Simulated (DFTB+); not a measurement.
Geometry relaxation of CH5Cl3GaN (part 4 of 4)

The same run, continued: CH5Cl3GaN (Ga(NH2Me)Cl3); GFN1-xTB, R-SCC, dispersion built in (DFTB+ 25.1). The geometry comes from this level: GFN2-xTB.

Geometry of the input (Å):
```
Ga -0.2398  -0.3916  -1.6881
N  -0.2445  -0.4130  0.5789
C  0.4323  0.7153  1.2267
H  0.1860  -1.2922  0.8675
H  -1.2219  -0.4490  0.8704
H  0.3879  0.6464  2.3166
H  1.4742  0.7329  0.9072
H  -0.0391  1.6430  0.9029
Cl 1.8378  -0.4048  -2.0164
Cl -1.2808  1.4097  -2.0019
Cl -1.2921  -2.1968  -1.9638
```

Trajectory as extended XYZ, continued:
```
11
Properties=species:S:1:pos:R:3 step=9 energy=-607.09540
Ga   -0.2399   -0.3918   -1.6844
N    -0.2452   -0.4142    0.5768
C     0.4323    0.7152    1.2265
H     0.1854   -1.2905    0.8679
H    -1.2201   -0.4487    0.8708
H     0.3876    0.6460    2.3167
H     1.4743    0.7327    0.9074
H    -0.0393    1.6431    0.9031
Cl    1.8404   -0.4049   -2.0174
Cl   -1.2821    1.4120   -2.0029
Cl   -1.2933   -2.1989   -1.9646
11
Properties=species:S:1:pos:R:3 step=10 energy=-607.09796
Ga   -0.2400   -0.3918   -1.6832
N    -0.2454   -0.4145    0.5762
C     0.4323    0.7151    1.2264
H     0.1852   -1.2900    0.8680
H    -1.2196   -0.4486    0.8710
H     0.3876    0.6458    2.3167
H     1.4743    0.7327    0.9075
H    -0.0394    1.6431    0.9032
Cl    1.8413   -0.4049   -2.0177
Cl   -1.2825    1.4126   -2.0032
Cl   -1.2937   -2.1996   -1.9649
11
Properties=species:S:1:pos:R:3 step=11 energy=-607.10103
Ga   -0.2400   -0.3919   -1.6818
N    -0.2457   -0.4149    0.5754
C     0.4322    0.7151    1.2262
H     0.1850   -1.2894    0.8682
H    -1.2190   -0.4485    0.8712
H     0.3874    0.6456    2.3167
H     1.4744    0.7326    0.9076
H    -0.0394    1.6431    0.9033
Cl    1.8423   -0.4049   -2.0181
Cl   -1.2830    1.4135   -2.0035
Cl   -1.2942   -2.2004   -1.9652
11
Properties=species:S:1:pos:R:3 step=12 energy=-607.10464
Ga   -0.2401   -0.3920   -1.6799
N    -0.2459   -0.4153    0.5744
C     0.4322    0.7150    1.2261
H     0.1847   -1.2886    0.8685
H    -1.2182   -0.4483    0.8714
H     0.3873    0.6454    2.3167
H     1.4744    0.7325    0.9077
H    -0.0395    1.6431    0.9034
Cl    1.8435   -0.4049   -2.0185
Cl   -1.2836    1.4146   -2.0040
Cl   -1.2947   -2.2014   -1.9656
11
Properties=species:S:1:pos:R:3 step=13 energy=-607.10880
Ga   -0.2402   -0.3921   -1.6776
N    -0.2462   -0.4158    0.5731
C     0.4321    0.7148    1.2258
H     0.1845   -1.2877    0.8688
H    -1.2173   -0.4482    0.8717
H     0.3871    0.6451    2.3167
H     1.4745    0.7324    0.9078
H    -0.0396    1.6431    0.9035
Cl    1.8450   -0.4049   -2.0191
Cl   -1.2844    1.4158   -2.0046
Cl   -1.2954   -2.2026   -1.9661
11
Properties=species:S:1:pos:R:3 step=14 energy=-607.11351
Ga   -0.2402   -0.3922   -1.6748
N    -0.2465   -0.4163    0.5716
C     0.4320    0.7147    1.2255
H     0.1841   -1.2867    0.8691
H    -1.2162   -0.4480    0.8721
H     0.3869    0.6447    2.3166
H     1.4745    0.7323    0.9080
H    -0.0398    1.6431    0.9037
Cl    1.8468   -0.4050   -2.0199
Cl   -1.2853    1.4174   -2.0053
Cl   -1.2963   -2.2040   -1.9667
11
Properties=species:S:1:pos:R:3 step=15 energy=-607.11869
Ga   -0.2403   -0.3923   -1.6713
N    -0.2467   -0.4167    0.5697
C     0.4319    0.7144    1.2251
H     0.1838   -1.2855    0.8696
H    -1.2150   -0.4477    0.8725
H     0.3866    0.6442    2.3165
H     1.4746    0.7321    0.9082
H    -0.0400    1.6431    0.9039
Cl    1.8489   -0.4050   -2.0208
Cl   -1.2864    1.4192   -2.0061
Cl   -1.2973   -2.2058   -1.9674
11
Properties=species:S:1:pos:R:3 step=16 energy=-607.12425
Ga   -0.2404   -0.3925   -1.6671
N    -0.2469   -0.4169    0.5675
C     0.4316    0.7141    1.2246
H     0.1834   -1.2842    0.8702
H    -1.2136   -0.4475    0.8731
H     0.3862    0.6436    2.3164
H     1.4747    0.7319    0.9084
H    -0.0402    1.6431    0.9041
Cl    1.8514   -0.4051   -2.0218
Cl   -1.2876    1.4213   -2.0072
Cl   -1.2985   -2.2078   -1.9683
11
Properties=species:S:1:pos:R:3 step=17 energy=-607.13001
Ga   -0.2406   -0.3927   -1.6619
N    -0.2469   -0.4170    0.5648
C     0.4314    0.7136    1.2240
H     0.1830   -1.2827    0.8710
H    -1.2121   -0.4471    0.8739
H     0.3857    0.6427    2.3161
H     1.4748    0.7317    0.9087
H    -0.0405    1.6430    0.9044
Cl    1.8542   -0.4051   -2.0231
Cl   -1.2891    1.4238   -2.0085
Cl   -1.2999   -2.2102   -1.9694
11
Properties=species:S:1:pos:R:3 step=18 energy=-607.13571
Ga   -0.2407   -0.3929   -1.6556
N    -0.2468   -0.4167    0.5617
C     0.4310    0.7130    1.2231
H     0.1825   -1.2811    0.8720
H    -1.2105   -0.4467    0.8748
H     0.3850    0.6416    2.3156
H     1.4749    0.7313    0.9090
H    -0.0408    1.6430    0.9048
Cl    1.8574   -0.4052   -2.0247
Cl   -1.2907    1.4265   -2.0100
Cl   -1.3014   -2.2128   -1.9707
11
Properties=species:S:1:pos:R:3 step=19 energy=-607.14095
Ga   -0.2407   -0.3930   -1.6480
N    -0.2463   -0.4160    0.5581
C     0.4306    0.7124    1.2220
H     0.1822   -1.2794    0.8731
H    -1.2088   -0.4462    0.8760
H     0.3841    0.6401    2.3148
H     1.4749    0.7309    0.9094
H    -0.0412    1.6428    0.9052
Cl    1.8608   -0.4052   -2.0265
Cl   -1.2924    1.4294   -2.0118
Cl   -1.3031   -2.2158   -1.9723
11
Properties=species:S:1:pos:R:3 step=20 energy=-607.14531
Ga   -0.2408   -0.3932   -1.6391
N    -0.2456   -0.4148    0.5543
C     0.4302    0.7116    1.2206
H     0.1818   -1.2775    0.8744
H    -1.2070   -0.4456    0.8772
H     0.3830    0.6382    2.3136
H     1.4750    0.7305    0.9099
H    -0.0416    1.6427    0.9058
Cl    1.8642   -0.4053   -2.0286
Cl   -1.2942    1.4323   -2.0139
Cl   -1.3049   -2.2188   -1.9742
11
Properties=species:S:1:pos:R:3 step=21 energy=-607.14841
Ga   -0.2408   -0.3933   -1.6287
N    -0.2447   -0.4132    0.5505
C     0.4298    0.7110    1.2189
H     0.1816   -1.2754    0.8757
H    -1.2050   -0.4449    0.8786
H     0.3814    0.6355    2.3117
H     1.4750    0.7299    0.9105
H    -0.0421    1.6425    0.9064
Cl    1.8673   -0.4054   -2.0311
Cl   -1.2958    1.4349   -2.0163
Cl   -1.3066   -2.2217   -1.9764
11
Properties=species:S:1:pos:R:3 step=22 energy=-607.15026
Ga   -0.2408   -0.3933   -1.6170
N    -0.2437   -0.4116    0.5471
C     0.4296    0.7108    1.2171
H     0.1814   -1.2730    0.8770
H    -1.2028   -0.4439    0.8799
H     0.3794    0.6321    2.3092
H     1.4750    0.7293    0.9112
H    -0.0427    1.6422    0.9071
Cl    1.8696   -0.4056   -2.0337
Cl   -1.2971    1.4369   -2.0190
Cl   -1.3079   -2.2241   -1.9788
11
Properties=species:S:1:pos:R:3 step=23 energy=-607.15130
Ga   -0.2407   -0.3933   -1.6045
N    -0.2429   -0.4101    0.5445
C     0.4298    0.7110    1.2152
H     0.1814   -1.2702    0.8781
H    -1.2004   -0.4426    0.8809
H     0.3768    0.6279    2.3060
H     1.4752    0.7287    0.9118
H    -0.0433    1.6421    0.9078
Cl    1.8707   -0.4057   -2.0366
Cl   -1.2977    1.4379   -2.0218
Cl   -1.3088   -2.2256   -1.9813
11
Properties=species:S:1:pos:R:3 step=24 energy=-607.15209
Ga   -0.2407   -0.3933   -1.5918
N    -0.2422   -0.4091    0.5429
C     0.4301    0.7116    1.2133
H     0.1816   -1.2672    0.8788
H    -1.1978   -0.4410    0.8816
H     0.3738    0.6228    2.3022
H     1.4755    0.7281    0.9124
H    -0.0439    1.6422    0.9085
Cl    1.8703   -0.4058   -2.0394
Cl   -1.2977    1.4375   -2.0247
Cl   -1.3090   -2.2259   -1.9839
11
Properties=species:S:1:pos:R:3 step=25 energy=-607.15233
Ga   -0.2407   -0.3933   -1.5918
N    -0.2423   -0.4091    0.5431
C     0.4302    0.7117    1.2133
H     0.1816   -1.2672    0.8788
H    -1.1978   -0.4409    0.8816
H     0.3738    0.6227    2.3022
H     1.4756    0.7281    0.9124
H    -0.0440    1.6422    0.9085
Cl    1.8701   -0.4058   -2.0394
Cl   -1.2976    1.4373   -2.0247
Cl   -1.3089   -2.2257   -1.9839
11
Properties=species:S:1:pos:R:3 step=26 energy=-607.15280
Ga   -0.2407   -0.3933   -1.5919
N    -0.2423   -0.4092    0.5433
C     0.4302    0.7118    1.2133
H     0.1817   -1.2672    0.8787
H    -1.1979   -0.4409    0.8815
H     0.3737    0.6226    2.3021
H     1.4756    0.7282    0.9124
H    -0.0440    1.6423    0.9084
Cl    1.8696   -0.4058   -2.0394
Cl   -1.2974    1.4369   -2.0246
Cl   -1.3087   -2.2254   -1.9839
11
Properties=species:S:1:pos:R:3 step=27 energy=-607.15347
Ga   -0.2407   -0.3933   -1.5920
N    -0.2424   -0.4093    0.5437
C     0.4303    0.7119    1.2133
H     0.1818   -1.2672    0.8786
H    -1.1979   -0.4407    0.8814
H     0.3735    0.6223    2.3020
H     1.4758    0.7282    0.9124
H    -0.0440    1.6425    0.9084
Cl    1.8690   -0.4058   -2.0394
Cl   -1.2971    1.4364   -2.0246
Cl   -1.3084   -2.2249   -1.9839
11
Properties=species:S:1:pos:R:3 step=28 energy=-607.15430
Ga   -0.2407   -0.3933   -1.5921
N    -0.2425   -0.4094    0.5443
C     0.4304    0.7121    1.2134
H     0.1820   -1.2672    0.8784
H    -1.1981   -0.4406    0.8812
H     0.3733    0.6220    2.3019
H     1.4759    0.7283    0.9123
H    -0.0440    1.6426    0.9083
Cl    1.8681   -0.4058   -2.0394
Cl   -1.2966    1.4356   -2.0246
Cl   -1.3080   -2.2242   -1.9838
11
Properties=species:S:1:pos:R:3 step=29 energy=-607.15526
Ga   -0.2407   -0.3933   -1.5923
N    -0.2425   -0.4096    0.5449
C     0.4305    0.7123    1.2134
H     0.1823   -1.2673    0.8783
H    -1.1982   -0.4404    0.8811
H     0.3731    0.6215    2.3017
H     1.4761    0.7284    0.9122
H    -0.0440    1.6428    0.9083
Cl    1.8671   -0.4058   -2.0393
Cl   -1.2961    1.4347   -2.0246
Cl   -1.3075   -2.2233   -1.9838
11
Properties=species:S:1:pos:R:3 step=30 energy=-607.15630
Ga   -0.2407   -0.3933   -1.5924
N    -0.2426   -0.4097    0.5456
C     0.4307    0.7125    1.2135
H     0.1825   -1.2673    0.8781
H    -1.1984   -0.4402    0.8809
H     0.3728    0.6210    2.3016
H     1.4764    0.7285    0.9121
H    -0.0440    1.6431    0.9082
Cl    1.8658   -0.4059   -2.0393
Cl   -1.2955    1.4336   -2.0245
Cl   -1.3069   -2.2223   -1.9838
11
Properties=species:S:1:pos:R:3 step=31 energy=-607.15747
Ga   -0.2407   -0.3933   -1.5926
N    -0.2427   -0.4098    0.5465
C     0.4309    0.7128    1.2135
H     0.1829   -1.2675    0.8779
H    -1.1987   -0.4399    0.8807
H     0.3724    0.6204    2.3013
H     1.4766    0.7286    0.9120
H    -0.0441    1.6434    0.9081
Cl    1.8642   -0.4059   -2.0392
Cl   -1.2947    1.4322   -2.0245
Cl   -1.3062   -2.2210   -1.9837
11
Properties=species:S:1:pos:R:3 step=32 energy=-607.15874
Ga   -0.2407   -0.3934   -1.5928
N    -0.2427   -0.4099    0.5475
C     0.4311    0.7132    1.2136
H     0.1834   -1.2676    0.8776
H    -1.1991   -0.4395    0.8804
H     0.3719    0.6196    2.3011
H     1.4770    0.7288    0.9119
H    -0.0441    1.6438    0.9080
Cl    1.8622   -0.4059   -2.0392
Cl   -1.2938    1.4305   -2.0245
Cl   -1.3052   -2.2194   -1.9837
11
Properties=species:S:1:pos:R:3 step=33 energy=-607.16000
Ga   -0.2407   -0.3934   -1.5929
N    -0.2427   -0.4099    0.5486
C     0.4313    0.7136    1.2137
H     0.1841   -1.2679    0.8774
H    -1.1996   -0.4391    0.8802
H     0.3713    0.6186    2.3009
H     1.4774    0.7289    0.9117
H    -0.0441    1.6443    0.9078
Cl    1.8598   -0.4059   -2.0392
Cl   -1.2926    1.4284   -2.0245
Cl   -1.3041   -2.2175   -1.9836
11
Properties=species:S:1:pos:R:3 step=34 energy=-607.16111
Ga   -0.2407   -0.3935   -1.5929
N    -0.2427   -0.4099    0.5498
C     0.4316    0.7140    1.2137
H     0.1849   -1.2683    0.8771
H    -1.2003   -0.4385    0.8799
H     0.3706    0.6174    2.3006
H     1.4779    0.7292    0.9116
H    -0.0441    1.6448    0.9077
Cl    1.8569   -0.4059   -2.0392
Cl   -1.2912    1.4259   -2.0246
Cl   -1.3028   -2.2152   -1.9837
11
Properties=species:S:1:pos:R:3 step=35 energy=-607.16190
Ga   -0.2407   -0.3935   -1.5925
N    -0.2426   -0.4097    0.5509
C     0.4319    0.7145    1.2138
H     0.1859   -1.2687    0.8769
H    -1.2012   -0.4379    0.8797
H     0.3697    0.6159    2.3003
H     1.4784    0.7296    0.9114
H    -0.0440    1.6454    0.9075
Cl    1.8536   -0.4060   -2.0394
Cl   -1.2896    1.4230   -2.0247
Cl   -1.3013   -2.2126   -1.9838
11
Properties=species:S:1:pos:R:3 step=36 energy=-607.16223
Ga   -0.2408   -0.3937   -1.5917
N    -0.2425   -0.4095    0.5518
C     0.4322    0.7150    1.2138
H     0.1870   -1.2691    0.8767
H    -1.2021   -0.4370    0.8795
H     0.3687    0.6142    2.3001
H     1.4789    0.7301    0.9113
H    -0.0438    1.6461    0.9074
Cl    1.8500   -0.4061   -2.0398
Cl   -1.2879    1.4198   -2.0252
Cl   -1.2996   -2.2098   -1.9841
11
Properties=species:S:1:pos:R:3 step=37 energy=-607.16213
Ga   -0.2409   -0.3939   -1.5899
N    -0.2424   -0.4093    0.5525
C     0.4324    0.7154    1.2139
H     0.1882   -1.2692    0.8766
H    -1.2028   -0.4360    0.8794
H     0.3676    0.6122    2.3000
H     1.4793    0.7307    0.9112
H    -0.0435    1.6467    0.9074
Cl    1.8465   -0.4062   -2.0405
Cl   -1.2862    1.4167   -2.0259
Cl   -1.2981   -2.2071   -1.9846
11
Properties=species:S:1:pos:R:3 step=38 energy=-607.16216
Ga   -0.2409   -0.3939   -1.5899
N    -0.2424   -0.4093    0.5524
C     0.4324    0.7154    1.2140
H     0.1882   -1.2692    0.8766
H    -1.2027   -0.4360    0.8794
H     0.3676    0.6122    2.3000
H     1.4792    0.7307    0.9112
H    -0.0435    1.6467    0.9074
Cl    1.8465   -0.4062   -2.0406
Cl   -1.2862    1.4167   -2.0259
Cl   -1.2981   -2.2072   -1.9846
11
Properties=species:S:1:pos:R:3 step=39 energy=-607.16222
Ga   -0.2409   -0.3939   -1.5897
N    -0.2424   -0.4094    0.5524
C     0.4324    0.7154    1.2140
H     0.1882   -1.2691    0.8766
H    -1.2027   -0.4360    0.8794
H     0.3676    0.6122    2.3000
H     1.4792    0.7307    0.9112
H    -0.0435    1.6467    0.9074
Cl    1.8466   -0.4062   -2.0406
Cl   -1.2863    1.4168   -2.0260
Cl   -1.2981   -2.2073   -1.9847
11
Properties=species:S:1:pos:R:3 step=40 energy=-607.16229
Ga   -0.2409   -0.3939   -1.5895
N    -0.2424   -0.4094    0.5523
C     0.4324    0.7154    1.2140
H     0.1881   -1.2690    0.8766
H    -1.2026   -0.4360    0.8794
H     0.3676    0.6122    2.3000
H     1.4792    0.7307    0.9113
H    -0.0434    1.6467    0.9075
Cl    1.8467   -0.4062   -2.0407
Cl   -1.2864    1.4169   -2.0261
Cl   -1.2982   -2.2074   -1.9848
11
Properties=species:S:1:pos:R:3 step=41 energy=-607.16239
Ga   -0.2410   -0.3939   -1.5891
N    -0.2425   -0.4094    0.5522
C     0.4324    0.7153    1.2140
H     0.1881   -1.2689    0.8766
H    -1.2024   -0.4360    0.8794
H     0.3675    0.6122    2.3001
H     1.4791    0.7308    0.9113
H    -0.0434    1.6467    0.9075
Cl    1.8469   -0.4062   -2.0409
Cl   -1.2865    1.4170   -2.0263
Cl   -1.2983   -2.2075   -1.9849
11
Properties=species:S:1:pos:R:3 step=42 energy=-607.16250
Ga   -0.2410   -0.3939   -1.5887
N    -0.2425   -0.4095    0.5520
C     0.4323    0.7153    1.2140
H     0.1880   -1.2687    0.8767
H    -1.2023   -0.4359    0.8795
H     0.3675    0.6121    2.3001
H     1.4791    0.7308    0.9114
H    -0.0433    1.6467    0.9076
Cl    1.8470   -0.4062   -2.0411
Cl   -1.2866    1.4172   -2.0264
Cl   -1.2984   -2.2077   -1.9850
11
Properties=species:S:1:pos:R:3 step=43 energy=-607.16263
Ga   -0.2410   -0.3940   -1.5882
N    -0.2425   -0.4095    0.5518
C     0.4323    0.7152    1.2141
H     0.1880   -1.2685    0.8767
H    -1.2021   -0.4359    0.8795
H     0.3675    0.6121    2.3001
H     1.4790    0.7309    0.9114
H    -0.0432    1.6466    0.9076
Cl    1.8473   -0.4063   -2.0413
Cl   -1.2867    1.4174   -2.0267
Cl   -1.2985   -2.2080   -1.9852
11
Properties=species:S:1:pos:R:3 step=44 energy=-607.16277
Ga   -0.2410   -0.3940   -1.5876
N    -0.2425   -0.4095    0.5516
C     0.4322    0.7151    1.2141
H     0.1879   -1.2683    0.8768
H    -1.2019   -0.4359    0.8796
H     0.3675    0.6120    2.3002
H     1.4789    0.7309    0.9115
H    -0.0431    1.6466    0.9077
Cl    1.8475   -0.4063   -2.0415
Cl   -1.2868    1.4176   -2.0269
Cl   -1.2987   -2.2083   -1.9854
11
Properties=species:S:1:pos:R:3 step=45 energy=-607.16292
Ga   -0.2410   -0.3941   -1.5868
N    -0.2425   -0.4095    0.5513
C     0.4322    0.7150    1.2141
H     0.1879   -1.2681    0.8768
H    -1.2016   -0.4358    0.8796
H     0.3674    0.6120    2.3002
H     1.4788    0.7310    0.9116
H    -0.0430    1.6465    0.9079
Cl    1.8478   -0.4063   -2.0419
Cl   -1.2870    1.4178   -2.0273
Cl   -1.2989   -2.2086   -1.9857
11
Properties=species:S:1:pos:R:3 step=46 energy=-607.16309
Ga   -0.2411   -0.3941   -1.5859
N    -0.2425   -0.4095    0.5510
C     0.4321    0.7148    1.2142
H     0.1878   -1.2678    0.8769
H    -1.2013   -0.4357    0.8797
H     0.3674    0.6119    2.3003
H     1.4787    0.7311    0.9118
H    -0.0428    1.6465    0.9080
Cl    1.8482   -0.4064   -2.0423
Cl   -1.2873    1.4181   -2.0277
Cl   -1.2991   -2.2090   -1.9860
11
Properties=species:S:1:pos:R:3 step=47 energy=-607.16324
Ga   -0.2411   -0.3942   -1.5847
N    -0.2424   -0.4094    0.5506
C     0.4320    0.7147    1.2142
H     0.1878   -1.2675    0.8770
H    -1.2010   -0.4356    0.8798
H     0.3673    0.6117    2.3004
H     1.4786    0.7313    0.9120
H    -0.0427    1.6464    0.9082
Cl    1.8486   -0.4064   -2.0429
Cl   -1.2875    1.4184   -2.0282
Cl   -1.2994   -2.2095   -1.9864
11
Properties=species:S:1:pos:R:3 step=48 energy=-607.16338
Ga   -0.2412   -0.3943   -1.5833
N    -0.2423   -0.4092    0.5502
C     0.4319    0.7145    1.2143
H     0.1877   -1.2671    0.8772
H    -1.2007   -0.4355    0.8800
H     0.3671    0.6114    2.3005
H     1.4784    0.7315    0.9122
H    -0.0425    1.6464    0.9085
Cl    1.8490   -0.4065   -2.0436
Cl   -1.2878    1.4188   -2.0289
Cl   -1.2997   -2.2100   -1.9870
```

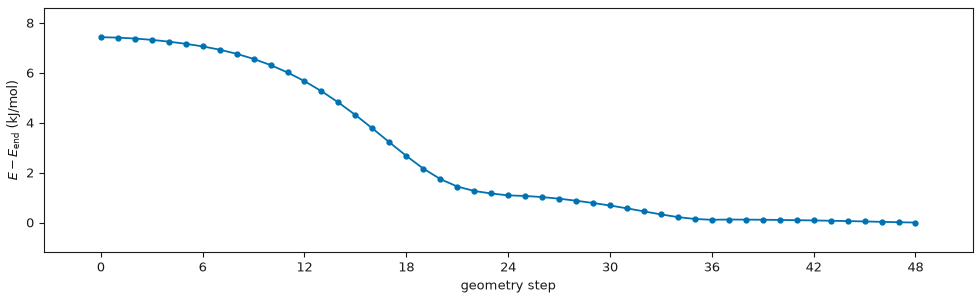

Fig. 1: Progress of the relaxation, step by step (steps are counted from 0).

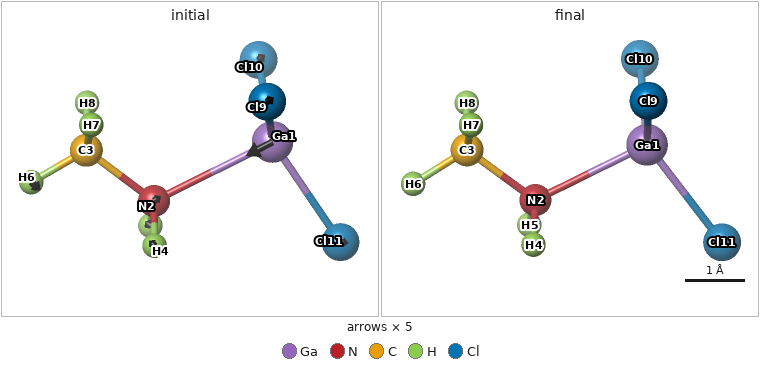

Fig. 2: Before (left) and after (right) the relaxation, at one scale (ball-and-stick view, seen at a tilt). The black arrows give the displacements, magnified 5 times. Ga1 moves most after the best rigid fit: 0.10 Å. By element the largest moves are Ga 0.10 Å, H 0.04 Å, Cl 0.03 Å, N 0.03 Å, C 0.01 Å. Distances before and after: Ga1–N2 2.267 → 2.134 Å, Ga1–Cl10 2.104 → 2.140 Å, Ga1–Cl11 2.108 → 2.140 Å, N2–H4 1.021 → 1.014 Å. Among the angles that change: N2–Ga1–Cl11 97.0° → 100.5°, N2–Ga1–Cl9 99.1° → 102.4°, Ga1–N2–H4 106.9° → 109.2°. After 48 geometry steps the energy has fallen by 7.43 kJ/mol. (Atoms are counted from 1 in the order of the input.)

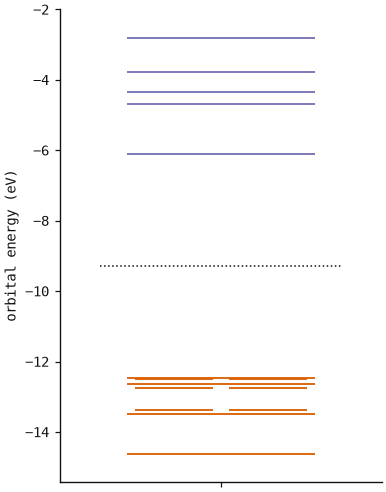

Fig. 3: Orbital energies near the frontier; the dotted line parts filled from empty levels, and levels within 0.02 eV of each other stand side by side. Highest filled −12.46 eV, lowest empty −6.10 eV, 6.36 eV apart.

Cost: the DFTB+ run behind this (11 atoms in its input) took 1.5 s (wall time) on one thread of AMD EPYC 7R43 (Zen 3). Command: `dftb+ > run.log`. The host was shared, so the time is rough.
